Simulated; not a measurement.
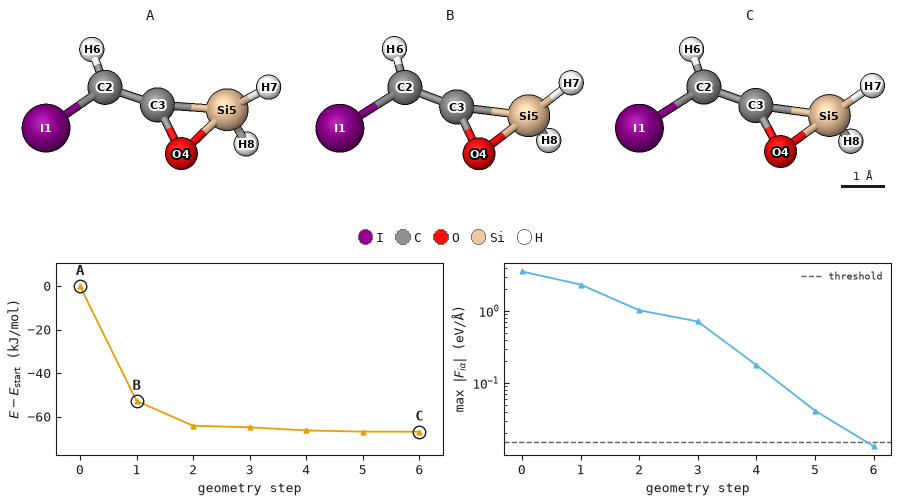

Frames of a relaxation of C₂H₃IOSi, marked on the history of the run. Style: ball-and-stick. Shown at a tilt.

The run was meant to prepare an end point of a later path (torsion) calculation, from a guessed geometry; whether the relaxed structure still is that end point isn't judged here.

Theory: RHF/def2-SVP. Set-up: no spin polarisation; force threshold 0.015 eV/Å; at most 40 steps.

Question: What happens along the run?

Answer: The atom that moves furthest after the best rigid fit is Si5 (0.17 Å). By element the largest moves are Si 0.17 Å, I 0.16 Å, H 0.14 Å, O 0.05 Å, C 0.04 Å. Some distances before and after: I1–C2 1.986 → 2.099 Å, O4–Si5 1.786 → 1.684 Å, C3–Si5 1.701 → 1.792 Å, C3–O4 1.422 → 1.371 Å. Bond angles that change, for instance: O4–Si5–H7 106.3° → 117.3°, C3–O4–Si5 62.8° → 71.0°, O4–C3–Si5 69.1° → 62.7°. The energy falls by 66.9 kJ/mol in 6 geometry steps. Largest force component: 3.5 eV/Å at the start, 0.013 eV/Å at the end. The run took roughly 27 core-seconds on a shared host. From step 0 to 1: Si5 moves most (0.17 Å), energy −52.7 kJ/mol. From step 1 to 6: O4 moves most (0.09 Å), energy −14.2 kJ/mol.
